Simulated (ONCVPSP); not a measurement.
**An ONCV potential for As, from input to tests**

Task: generate the file, and judge it by its errors in other configurations, its logarithmic derivatives, its ghosts and its cutoff.

The numbers are computed with ONCVPSP 4.0.1.1 (patched build) (PBE, scalar-relativistic, spin-unpolarised reference atom).

### Step 1. The design

The settings as typed:

```
element                 : arsenic (As, Z = 33)
type                    : optimised norm-conserving Vanderbilt (ONCV)
frozen core             : [Ne]
valence charge          : 23
reference configuration : 3s2 3p6 3d10 4s1.5 4p3.5
partial waves           : 3s+4s: rc 1.15 bohr, ncon 4, nbas 8, qcut 12 1/bohr, 2 projectors; 3p+4p: rc 1.10 bohr, ncon 5, nbas 8, qcut 14.4 1/bohr, 2 projectors; 3d: rc 0.60 bohr, ncon 4, nbas 7, qcut 17.6 1/bohr, 2 projectors, debl 1.4 Ha
local potential         : polynomial inside 0.55 bohr (lpopt 5, dvloc0 2 Ha)
core correction         : Teter function, fcfact 5.25, rcfact 1.15
```

The nodes and maxima of the atom's own shells, from an earlier all-electron run, set the scale for the radii.

All-electron outer shells of the reference configuration (PBE, scalar-relativistic, ld1.x):

```json
{"shell": "2s", "level (eV)": "-1487.61", "outermost node (bohr)": "0.06", "outermost maximum (bohr)": "0.17"}
{"shell": "2p", "level (eV)": "-1304.50", "outermost node (bohr)": "–", "outermost maximum (bohr)": "0.14"}
{"shell": "3s", "level (eV)": "-191.17", "outermost node (bohr)": "0.25", "outermost maximum (bohr)": "0.52"}
{"shell": "3p", "level (eV)": "-134.54", "outermost node (bohr)": "0.22", "outermost maximum (bohr)": "0.52"}
{"shell": "3d", "level (eV)": "-41.48", "outermost node (bohr)": "–", "outermost maximum (bohr)": "0.47"}
{"shell": "4s", "level (eV)": "-14.94", "outermost node (bohr)": "0.73", "outermost maximum (bohr)": "1.61"}
{"shell": "4p", "level (eV)": "-5.52", "outermost node (bohr)": "0.78", "outermost maximum (bohr)": "1.97"}
```

### Step 2. Generation

As.dat reads:

```
# ATOM AND REFERENCE CONFIGURATION
# atsym  z   nc   nv     iexc    psfile
  As 33.00    3    5        4      upf
#
#   n    l    f
    1    0    2.00
    2    0    2.00
    2    1    6.00
    3    0    2.00
    3    1    6.00
    3    2   10.00
    4    0    1.50
    4    1    3.50
#
# PSEUDOPOTENTIAL AND OPTIMIZATION
# lmax
    2
#
#   l,   rc,      ep,       ncon, nbas, qcut
    0    1.15    0.00    4    8   12.00
    1    1.10    0.00    5    8   14.40
    2    0.60    0.00    4    7   17.60
#
# LOCAL POTENTIAL
# lloc, lpopt,  rc(5),   dvloc0
    4    5    0.55    2.00
#
# VANDERBILT-KLEINMAN-BYLANDER PROJECTORs
# l, nproj, debl
    0    2    2.00
    1    2    3.40
    2    2    1.40
#
# MODEL CORE CHARGE
# icmod, fcfact, rcfact
    3    5.25    1.15
#
# LOG DERIVATIVE ANALYSIS
# epsh1, epsh2, depsh
   -9.00    5.00    0.04
#
# OUTPUT GRID
# rlmax, drl
    6.00    0.01
#
# TEST CONFIGURATIONS
# ncnf
    4
# nvcnf
#   n    l    f
    5
    3    0    2.00
    3    1    6.00
    3    2   10.00
    4    0    2.00
    4    1    3.00
#
    5
    3    0    2.00
    3    1    6.00
    3    2   10.00
    4    0    2.00
    4    1    2.00
#
    5
    3    0    2.00
    3    1    6.00
    3    2   10.00
    4    0    2.00
    4    1    1.00
#
    5
    3    0    1.00
    3    1    6.00
    3    2   10.00
    4    0    2.00
    4    1    3.00
#
```

The run is started by

```bash
$ oncvpsp.x < As.dat > As.out
```

Output in As.out (without the consistency checks and plot data):

```text
ONCVPSP  (Optimized Norm-Conservinng Vanderbilt PSeudopotential)
scalar-relativistic version 4.0.1.1, modified

#   n    l    f        energy (Ha)
    1    0    2.00    -4.3071691E+02
    2    0    2.00    -5.4668477E+01
    2    1    6.00    -4.7939366E+01
    3    0    2.00    -7.0253254E+00
    3    1    6.00    -4.9441513E+00
    3    2   10.00    -1.5245028E+00
    4    0    1.50    -5.4912177E-01
    4    1    3.50    -2.0297648E-01

Reference configufation results
  iterations    23
  all-electron total energy (Ha)   -2.26063454D+03

Begin loop to  construct optimized pseudo wave functions
and semi-local pseudopoentials for all angular momenta

Calculating optimized projector #   1

 for l=   0

    Fraction of norm inside rc  0.980190
    Optimizing pswf for qcut=  11.98 a_B^-1,  ecut=  71.79 Ha
    Residual kinetic energy error=  1.34D-07 Ha

    Energy error per electron        Cutoff
         Ha          eV             Ha
         0.01000     0.27211       18.17
         0.00100     0.02721       40.17
         0.00010     0.00272       51.64
         0.00001     0.00027       59.79

Calculating optimized projector #   2

 for l=   0

    Fraction of norm inside rc  0.105813
    Optimizing pswf for qcut=  11.98 a_B^-1,  ecut=  71.79 Ha
    Residual kinetic energy error=  7.89D-07 Ha

    Energy error per electron        Cutoff
         Ha          eV             Ha
         0.01000     0.27211       15.68
         0.00100     0.02721       40.95
         0.00010     0.00272       53.78
         0.00001     0.00027       62.88

Calculating optimized projector #   1

 for l=   1

    Fraction of norm inside rc  0.957036
    Optimizing pswf for qcut=  14.39 a_B^-1,  ecut= 103.51 Ha
    Residual kinetic energy error=  3.12D-08 Ha

    Energy error per electron        Cutoff
         Ha          eV             Ha
         0.01000     0.27211       52.17
         0.00100     0.02721       65.29
         0.00010     0.00272       76.45
         0.00001     0.00027       86.07

Calculating optimized projector #   2

 for l=   1

    Fraction of norm inside rc  0.040908
    Optimizing pswf for qcut=  14.39 a_B^-1,  ecut= 103.51 Ha
    Residual kinetic energy error=  3.13D-09 Ha

    Energy error per electron        Cutoff
         Ha          eV             Ha
         0.01000     0.27211       37.44
         0.00100     0.02721       52.40
         0.00010     0.00272       65.89
         0.00001     0.00027       77.27

WARNING wellstate: negative energy specified for n= 4 l=  2
WARNING scattering state with energy  0.25000000
WARNING will be used for the first projector

   Wellstate for l =  2  n =  4
     eigenvalue =   0.2500
     asymptotic potential =   0.7500
     half-point radius =  6.2020

Calculating optimized projector #   1

 for l=   2

    Fraction of norm inside rc  0.493131
    Optimizing pswf for qcut=  17.63 a_B^-1,  ecut= 155.46 Ha
    Residual kinetic energy error=  1.72D-02 Ha

    Energy error per electron        Cutoff
         Ha          eV             Ha
         0.01000     0.27211      172.80
         0.00100     0.02721      447.60
         0.00010     0.00272      523.41
         0.00001     0.00027      826.02

Calculating optimized projector #   2

 for l=   2

    Fraction of norm inside rc  0.013103
    Optimizing pswf for qcut=  17.63 a_B^-1,  ecut= 155.46 Ha
    Residual kinetic energy error=  5.68D-04 Ha

    Energy error per electron        Cutoff
         Ha          eV             Ha
         0.01000     0.27211      107.03
         0.00100     0.02721      146.84
         0.00010     0.00272      238.04
         0.00001     0.00027      584.80

Construct Vanderbilt / Kleinmman-Bylander projectors

B matrix Hermiticity error, ll=   0
   1   2    1.3196E-03

  Orthonormal projector coefficients  2.8951E+01  3.9867E+00

B matrix Hermiticity error, ll=   1
   1   2    6.6506E-04

  Orthonormal projector coefficients  1.6089E+01  2.2211E+00

B matrix Hermiticity error, ll=   2
   1   2    1.6349E-04

  Orthonormal projector coefficients -1.3213E+02 -1.6402E+01

Model core correction analysis
  based on d2Exc/dn_idn_j

d2excae - all-electron derivatives

   -4.789437D-02   -4.498988D-02   -3.671401D-02   -3.160200D-03
   -1.600043D-03
   -4.499001D-02   -4.390151D-02   -3.634066D-02   -3.600836D-03
   -1.811608D-03
   -3.671431D-02   -3.634083D-02   -3.601115D-02   -5.928301D-03
   -2.925934D-03
   -3.160058D-03   -3.600640D-03   -5.927945D-03   -3.172929D-02
   -2.473175D-02
   -1.600030D-03   -1.811577D-03   -2.925842D-03   -2.473155D-02
   -2.497445D-02

d2excps - pseudofunction derivatives with no core correction

   -5.663827D-02   -4.524822D-02   -4.128388D-02   -4.303151D-03
   -1.811626D-03
   -4.524896D-02   -4.445044D-02   -4.050135D-02   -3.586677D-03
   -1.846308D-03
   -4.128501D-02   -4.050144D-02   -3.912067D-02   -6.215499D-03
   -3.137093D-03
   -4.302636D-03   -3.586472D-03   -6.215147D-03   -3.183907D-02
   -2.474073D-02
   -1.811660D-03   -1.846276D-03   -3.137006D-03   -2.474053D-02
   -2.497639D-02

rms 2nd derivative error    2.576258E-03

rmatch, rhocmatch    0.2812  185.1799

Teter function model core charge with specified parameters

d2excps - pseudofunction derivatives with core correction

   -4.499224D-02   -4.316223D-02   -4.001413D-02   -3.153717D-03
   -1.665845D-03
   -4.316216D-02   -4.394338D-02   -4.008898D-02   -3.375150D-03
   -1.805734D-03
   -4.001416D-02   -4.008908D-02   -3.871857D-02   -6.086772D-03
   -3.104819D-03
   -3.153563D-03   -3.374944D-03   -6.086423D-03   -3.172606D-02
   -2.472626D-02
   -1.665826D-03   -1.805703D-03   -3.104733D-03   -2.472605D-02
   -2.497343D-02

rms 2nd derivative error    1.703405E-03

Pseudoatom total energy -332.573211

Diagnostic tests using Vanderbilt-Kleinman-Bylander pseudopotentials
  1 or more projectors used as specified by nproj input data

   l    rcore       rmatch      e in        delta e   norm test  slope test

   0   1.1536175   1.1886438  -7.0253254   0.0000150   1.0003450   1.0003006
   0   1.1536175   1.1886438  -0.5491218   0.0000107   1.0000528   1.0000383

   1   1.1063078   1.1398977  -4.9441513   0.0000401   1.0002772   1.0002778
   1   1.1063078   1.1398977  -0.2029765   0.0000187   1.0000954   1.0000676

   2   0.6010103   0.6192583  -1.5245028   0.0000637   1.0002831   1.0002315
   2   0.6010103   0.6192583   0.2500000  -0.0000322   1.0006195   1.0006195

 Testing for bound ghosts
   n   l    E NL Schr. Eq   E Basis Diag.   E Cutoff

   1   0       -7.025310       -7.025309    199.16
   2   0       -0.549111       -0.479900    199.16

   2   1       -4.944111       -4.944107    248.83
   3   1       -0.202958        0.000204    248.83

   3   2       -1.524439       -1.457685    712.61

 Testing for highly-localized positive-energy ghosts
       l    <radius>/rc     E Basis Diag.   E Cutoff

       0        0.962760       16.349800    199.16  WARNING - GHOST(+)

       2        0.979830      274.463158    712.61  WARNING - GHOST(+)

Test configuration 0

   n   l     f        eae           eps        diff
   1   0  2.0000 -430.71690897
   2   0  2.0000  -54.66847728
   2   1  6.0000  -47.93936625
   3   0  2.0000   -7.02532537   -7.02531042    1.50D-05
   3   1  6.0000   -4.94415133   -4.94411122    4.01D-05
   3   2 10.0000   -1.52450276   -1.52443902    6.37D-05
   4   0  1.5000   -0.54912177   -0.54911106    1.07D-05
   4   1  3.5000   -0.20297648   -0.20295779    1.87D-05

    Total energies and differences
      AE_ref= -2.26063454D+03  AE_tst= -2.26063454D+03  dif=  0.00D+00
      PS_ref= -3.32573211D+02  PS_tst= -3.32573211D+02  dif=  0.00D+00
      PSP excitation error=  0.00D+00

Test configuration 1

   n   l     f        eae           eps        diff
   1   0  2.0000 -430.68474654
   2   0  2.0000  -54.63741766
   2   1  6.0000  -47.90834793
   3   0  2.0000   -6.99360286   -6.99327944    3.23D-04
   3   1  6.0000   -4.91255763   -4.91244222    1.15D-04
   3   2 10.0000   -1.49369658   -1.49349289    2.04D-04
   4   0  2.0000   -0.53265325   -0.53262531    2.79D-05
   4   1  3.0000   -0.19091332   -0.19089587    1.75D-05

    Total energies and differences
      AE_ref= -2.26063454D+03  AE_tst= -2.26080651D+03  dif= -1.72D-01
      PS_ref= -3.32573211D+02  PS_tst= -3.32745192D+02  dif= -1.72D-01
      PSP excitation error=  1.34D-05

Test configuration 2

   n   l     f        eae           eps        diff
   1   0  2.0000 -431.04793338
   2   0  2.0000  -54.99773572
   2   1  6.0000  -48.26903610
   3   0  2.0000   -7.35274464   -7.35231649    4.28D-04
   3   1  6.0000   -5.27167127   -5.27146310    2.08D-04
   3   2 10.0000   -1.85213267   -1.85190929    2.23D-04
   4   0  2.0000   -0.85830378   -0.85825943    4.44D-05
   4   1  2.0000   -0.49022998   -0.49019797    3.20D-05

    Total energies and differences
      AE_ref= -2.26063454D+03  AE_tst= -2.26047028D+03  dif=  1.64D-01
      PS_ref= -3.32573211D+02  PS_tst= -3.32408939D+02  dif=  1.64D-01
      PSP excitation error= -1.15D-05

Test configuration 3

   n   l     f        eae           eps        diff
   1   0  2.0000 -431.48242963
   2   0  2.0000  -55.42607330
   2   1  6.0000  -48.69813149
   3   0  2.0000   -7.77848885   -7.77794166    5.47D-04
   3   1  6.0000   -5.69728781   -5.69691129    3.77D-04
   3   2 10.0000   -2.27619489   -2.27596466    2.30D-04
   4   0  2.0000   -1.22918273   -1.22911577    6.70D-05
   4   1  1.0000   -0.83306953   -0.83301302    5.65D-05

    Total energies and differences
      AE_ref= -2.26063454D+03  AE_tst= -2.25981179D+03  dif=  8.23D-01
      PS_ref= -3.32573211D+02  PS_tst= -3.31750400D+02  dif=  8.23D-01
      PSP excitation error= -6.28D-05

Test configuration 4

   n   l     f        eae           eps        diff
   1   0  2.0000 -431.74332556
   2   0  2.0000  -55.57781959
   2   1  6.0000  -48.85867398
   3   0  1.0000   -7.82267272   -7.84445572   -2.18D-02
   3   1  6.0000   -5.73300603   -5.73848660   -5.48D-03
   3   2 10.0000   -2.28911098   -2.29872575   -9.61D-03
   4   0  2.0000   -0.96391785   -0.96474545   -8.28D-04
   4   1  3.0000   -0.56036184   -0.56030404    5.78D-05

    Total energies and differences
      AE_ref= -2.26063454D+03  AE_tst= -2.25340998D+03  dif=  7.22D+00
      PS_ref= -3.32573211D+02  PS_tst= -3.25336472D+02  dif=  7.24D+00
      PSP excitation error= -1.22D-02
```

Run time: 5.9 s. Hardware: 1 thread of Neoverse-N1, shared host.

The projector energies used in the d channel were -1.525, 0.250 Ha; the program set a typed value aside.

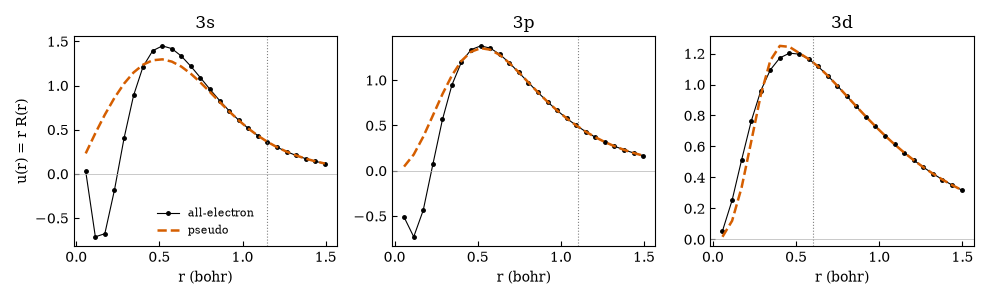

Bound waves of the atom and their pseudo partners (3s, 3p, 3d), with the matching radii dotted. The curves join 26 sampled radii, too few to resolve the innermost nodes.

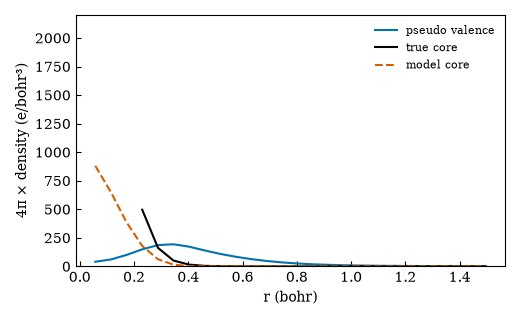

Valence density, true core and model core. The true core is left out near the nucleus, where the program caps it.

### Step 3. Transferability, from the output's test configurations

Excitation and ionisation energies from 3s2 3p6 3d10 4s1.5 4p3.5, with the error of the potential.

```csv
valence configuration,charge,ΔE all-electron (eV),error AE − PS (meV)
3s2 3p6 3d10 4s2 4p3,0,-4.679,+0.4
3s2 3p6 3d10 4s2 4p2,+1,4.470,-0.3
3s2 3p6 3d10 4s2 4p1,+2,22.388,-1.7
3s1 3p6 3d10 4s2 4p3,+1,196.590,-332
```

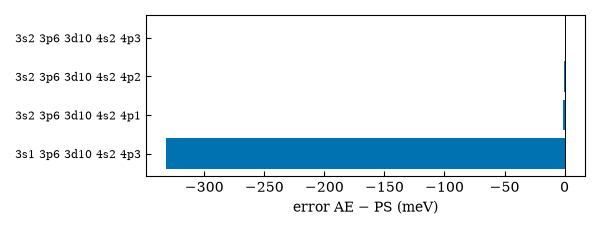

Error of the potential in each test configuration.

### Step 4. Scattering by logarithmic derivatives

Taken from the files of the generation run. The phase is arctan(r·R′/R) of the radial function R, unwrapped, with energies in Ha. A pole is an energy at which the radial function vanishes at the test radius. The pseudo phase is shifted by a multiple of π to meet the all-electron one at the reference energy. Levels narrower than the energy grid can be missing from the poles. The last column is the largest difference on the grid between −0.5 and +0.5 Ha.

```tsv
channel	radius (bohr)	reference (Ha)	poles AE	poles PS	window around the reference with phases within 0.05 rad (Ha)	largest difference near zero (rad)
s	1.17	-0.55	-6.63	-6.63	the whole range	0.000
p	1.12	-0.20	-4.29	-4.29	the whole range	0.000
d	0.61	-1.52	none	none	the whole range	0.000
```

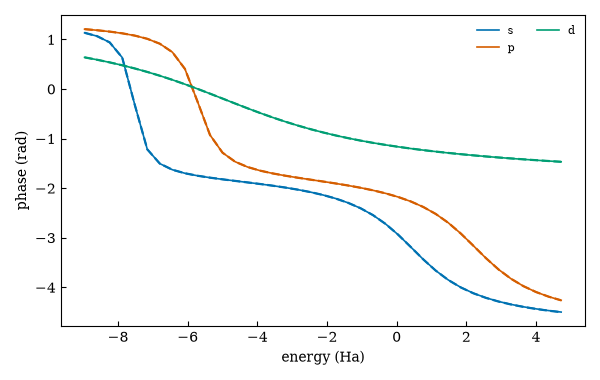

Phases by channel: all-electron solid, pseudo dashed.

### Step 5. Convergence and ghost test

Read off the output, the cutoffs (Ha) at which the residual kinetic energy of the hardest occupied pseudo-wave falls to 1 and 0.1 mHa per electron: 448 Ha and 523 Ha.

The program's own ghost test: no bound ghost flagged; GHOST(+) flagged for s at 444.9 eV, d at 7468.5 eV.

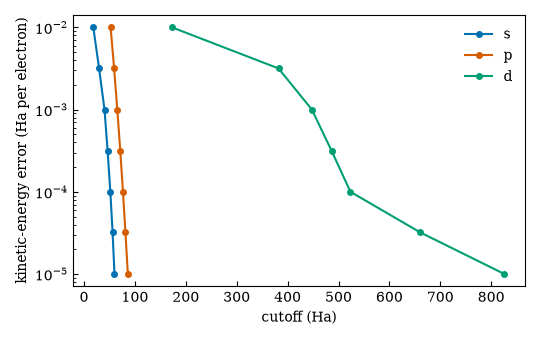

Convergence profile of the first projector's wave in each channel.

### Step 6. Summary of results

| quantity | value |
| --- | --- |
| cutoffs for 1 and 0.1 mHa per electron, occupied waves | 448 Ha and 523 Ha |
| bound ghosts | none found |
| GHOST(+) flags | s at 445 eV, d at 7469 eV |
| largest test error (AE − PS) | -332 meV, for 3s1 3p6 3d10 4s2 4p3 |
| largest phase difference near zero energy, channels read | 0.000 rad |
| rms error of d²Exc/dn², without and with the model core | 2.58 and 1.70 mHa |
| projector energies reset by the program | d: -1.525, 0.250 Ha |

What this shows: The worst unpolarised test, 3s1 3p6 3d10 4s2 4p3, is off by 332 meV on 196.6 eV; by total energies transferability rates as fair for so large an energy. That test lies far up in energy; among those under 40 eV, nearer to bonding, the largest error is 1.7 meV. The potential is very hard: the looser tolerance needs 448 Ha. At the looser tolerance the 3d wave is the slowest; 3p needs 65 Ha. It is free of bound ghosts as far as tested. Near zero energy the phases of the channels with partial waves agree within 0.001 rad. The program also flags highly localised states, GHOST(+) (s, d).
